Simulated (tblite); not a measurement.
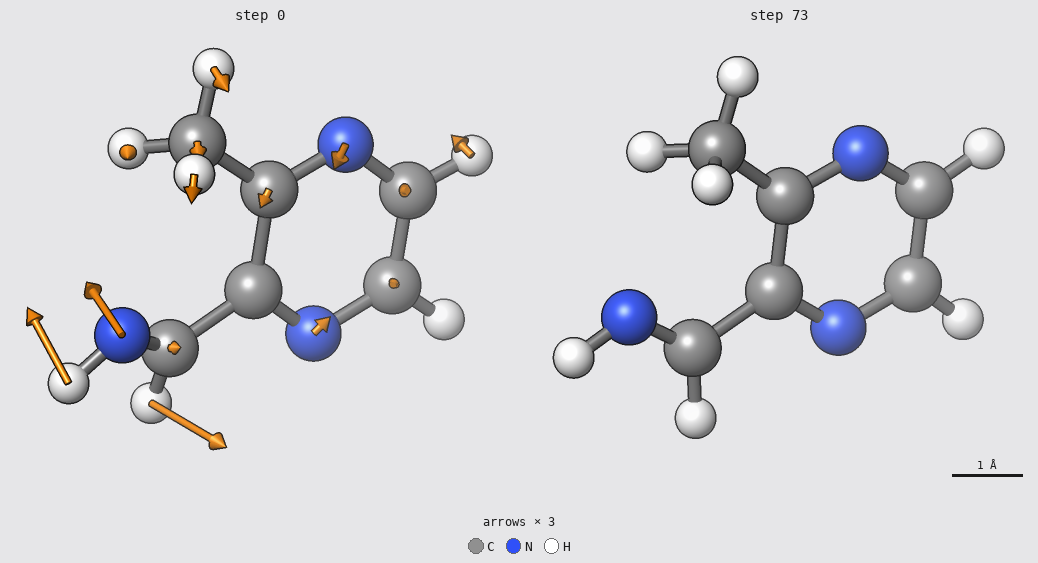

The structure of C₆H₇N₃ (charge +1, multiplicity 2) before (left) and after (right) a relaxation, at one scale. The orange arrows give the displacements, 3 times their true length.

A ball-and-stick model, seen at a tilt.

Method: GFN2-xTB geometry optimisation, gas phase in tblite. 

### Summarise the run.

The largest move after the best rigid fit is that of an H atom, 0.54 Å. Largest moves by element: H 0.54 Å, N 0.43 Å, C 0.11 Å. Among the contacts that change: C–C 1.521 → 1.439 Å, C–N 1.367 → 1.301 Å, C–N 1.346 → 1.300 Å, C–N 1.286 → 1.246 Å. Among the angles between lasting bonds that change: C–N–H 110.3° → 120.9°, C–N–C 117.3° → 125.0°, C–N–C 116.8° → 124.1°. Among other motions, torsion angles change about C–C by about 25°. After 73 geometry steps the energy has fallen by 71.2 kJ/mol. Cost: 0.48 s on 1 thread of Arm Neoverse V1, with other jobs on the host.
